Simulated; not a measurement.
**From response functions to U, by hand: EuO in the rock-salt structure**

Given the printed responses of EuO in the rock-salt structure, obtain U by hand and check it against the program.

Main program and level: unnamed code; PBE, U by linear response; plane waves, U on orthogonalised atomic orbitals unless named otherwise, collinear spin, no spin–orbit coupling.

### 1. The structure

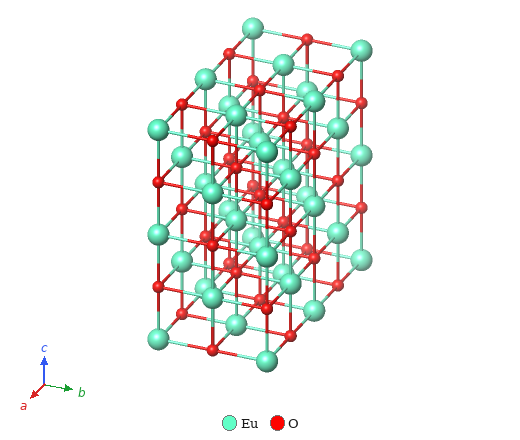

Start, viewed from a free direction; europium green, oxygen red. 2×1×2 cells are drawn. This picture shows the conventional cell, with its axes. Some periodic images of atoms are drawn too.

This cell was built for the study (rocksalt prototype, lattice guessed from radii), not taken from an experiment; the compound need not form in this structure.

The cell was relaxed beforehand under PBEsol with U = 7.2 eV on Eu f, ortho-atomic projectors, from parallel moments.

### 2. The response run

File input.yaml:

```yaml
crystal:
  lattice:
    - [0.0, 2.551046396, 2.551046396]
    - [2.551046396, 0.0, 2.551046396]
    - [2.551046396, 2.551046396, 0.0]
  atoms:
    - { symbol: Eu, position: [0.0, 0.0, 0.0], spin: 7.4 }
    - { symbol: O, position: [0.5, 0.5, 0.5] }
magnetization:
  spin_polarized: true
kpoints:
  mp_grid: { grid: [6, 6, 6] }
hamiltonian:
  xc: pbe
  hubbard:
    sites: [{ species: Eu, l: f, u_eff: linear-response }]
    projectors: ortho-atomic
    lr: { qmesh: [2, 2, 2] }
scf:
  occupations: { method: fermi_dirac, width: 0.05 }
output:
  eigenvalues: true
```

Run with:

```bash
dft run input.yaml --threads 4 --pin off --max-ram 8192MiB --backend cpu --events-out ev --progress --plain --runs-dir out
```

Numbers of over 12 decimals in the logs are rounded to 6 here.

Log:

```text
Engine: dft, aarch64-unknown-linux-gnu
Pseudopotentials: kind: paw
Pseudopotential: Eu, paw, valence charge 17, recommended cutoff 420 eV (normal), Eu.paw
Pseudopotential: O, paw, valence charge 6, recommended cutoff 420 eV (normal), O.paw
Functional definition: PBE
  parameter kappa = 0.804
  parameter beta = 0.066725
  exchange = pbe_x(kappa = kappa, mu = beta*pi^2/3)
[...]
k-point 1 ↑: bands = [... 8 lower, 11.1849, 11.5325, 11.5325, 11.6220, 12.2011, 12.3227, 12.3227, 15.7545, ... 4 higher]
  k-point 2 ↑: bands = [... 8 lower, 11.2790, 11.3921, 11.3921, 11.6272, 11.7249, 11.7711, 11.7711, 16.6967, ... 4 higher]
  k-point 15 ↓: bands = [... 8 lower, 15.6326, 18.8354, 19.9091, 22.7235, 23.0541, 23.6362, 23.6730, 23.8562, ... 4 higher]
Occupation matrices written to <dir>
[key lines of the parts left out:]
SCF converged after 12 iterations
Magnetization: 7.0000 μB (15.0000 up, 8.0000 down)
Free energy (F): -9336.424761 eV
Fermi energy:    13.022545 eV
```

Wall time 6.3 s (4 threads of Arm Neoverse V2, shared host); peak memory 0.4 GiB.

The cell holds one Eu shell, so at each wavevector the bare response χ₀ and the screened one χ are single numbers (electrons per eV of shift):

| q (fractions) | weight | χ₀ | χ |
| --- | --- | --- | --- |
| 0 0 0 | 0.125 | -0.1805 | -0.08913 |
| 0 0 -0.5 | 0.5 | -0.8057 | -0.1093 |
| 0 -0.5 -0.5 | 0.375 | -0.8718 | -0.1057 |

### 3. U from the wavevectors

In the supercell that the mesh stands for, the matrices χ₀ and χ are diagonal in q. The on-site element of χ₀⁻¹ − χ⁻¹ is then the weighted mean of 1/χ₀(q) − 1/χ(q):

| q | 1/χ₀ | 1/χ | difference (eV) | × weight |
| --- | --- | --- | --- | --- |
| 0 0 0 | -5.540 | -11.220 | 5.679 | 0.710 |
| 0 0 -0.5 | -1.241 | -9.149 | 7.908 | 3.954 |
| 0 -0.5 -0.5 | -1.147 | -9.461 | 8.314 | 3.118 |

The sum is U = 7.78 eV.

### 4. Results

```
U by hand                          : 7.78 eV
the program's plain matrix element : 7.78 eV
the U that it reports              : 8.07 eV
```

In words: The hand sum gives 7.78 eV against the program's plain element of 7.78 eV; it reports 8.07 eV, after a correction for the finite mesh. The point q = 0 alone, where all images are shifted together, would give 5.68 eV. Inverting the averaged responses instead, 1/⟨χ₀⟩ − 1/⟨χ⟩ = 8.16 eV, leaves out how a shift on one site moves its neighbours. U belongs to the state on which the response was measured and to the projectors (ortho-atomic); the state printed in the log is the closing SCF at the computed U. The cell was built from a prototype and relaxed; a distortion that needs a larger cell, or another structure that the compound may prefer, is not captured.

2 further runs of the session are left out of this account and of its counts and ranges: runs hit by known faults of a program or its files, repeats, responses too ill-conditioned to give a U, cells squeezed past sense, harmless faults, or fits whose shells could not be counted again from the structure.

[Logs and program files are shortened in this print: banners, set-up blocks, solver, clock and traceback lines can be left out without a mark of their own.]

[Logs are printed without paths, hosts, clocks, repeated set-up lines and the standing remarks that a program may print on its own settings, such as how far it seeks lower states.]

[Hosts, paths, dates, database ids (printed as entryN), source tags and the programs' standing remarks are cut or masked in the printed files.]

[Where a cell is said to come from a database of computed structures, the database is the Materials Project.]
